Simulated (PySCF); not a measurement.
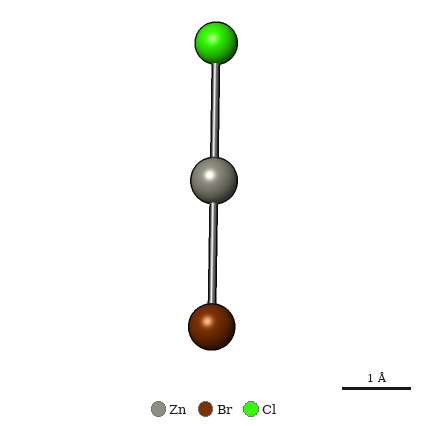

Every bond is drawn as one stick, whatever its order.

The geometry was computed by an optimisation with PBE0-D4/def2-TZVP. No frequency run is at hand to confirm it as a minimum.

Description:

It has 3 atoms: 1 zinc, 1 bromine and 1 chlorine (ZnBrCl). The point group is C∞v. All atoms lie on one line. Coordination: 1 Zn linear.

Cost: the PBE0-D4/def2-TZVP relaxation behind this (3 atoms in its input) took 45 s of wall time on 4 threads of Arm Neoverse V1. The host was shared, so the time is rough.
